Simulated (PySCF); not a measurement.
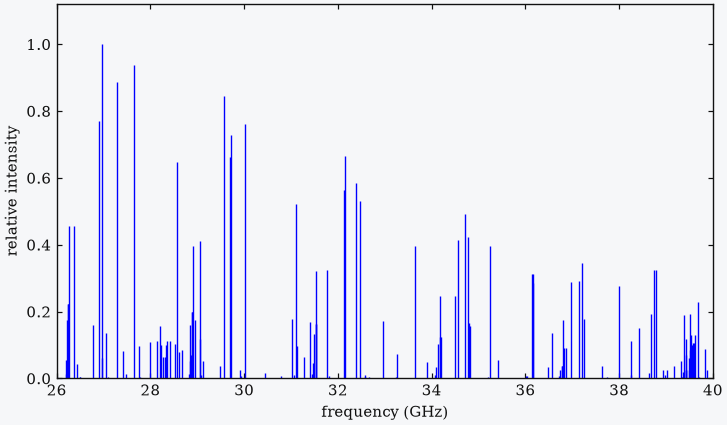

C₄H₇ClO, SMILES C=C(Cl)COC. Simulated rotational absorption lines between 26 and 40 GHz at 3 K: rigid rotor with the equilibrium constants and dipole of one optimised conformer (PBE0-D3(BJ)/def2-SVP, PySCF), commonest isotopes; no centrifugal distortion, hyperfine structure, internal rotation or nuclear-spin weights; lines within 1 MHz of each other are summed.

**What are the rotational constants, and what kind of rotor is it?**

Rotational constants A, B, C = 6.969, 1.419, 1.197 GHz; Ray's κ = −0.92, a near-prolate asymmetric top.

**Assign the strongest lines, as J(Ka,Kc).**

```
  GHz     upper     lower  type  relative intensity
26.97   10(1,9)    9(1,8)     a                1.00
27.64  11(0,11)  10(0,10)     a                0.94
27.28  11(1,11)  10(1,10)     a                0.89
29.57  11(1,10)   10(1,9)     a                0.84
26.90   10(2,8)    9(2,7)     a                0.77
30.02  12(0,12)  11(0,11)     a                0.76
29.71  12(1,12)  11(1,11)     a                0.73
32.15  12(1,11)  11(1,10)     a                0.67
```

Note: coarse grid, loose stop and no frequency check, small forces are noise and the end may be a saddle.

Run time: the PBE0-D3(BJ)/def2-SVP geometry optimisation behind this (13 atoms in its input) took 39 s on one thread (processor not recorded).
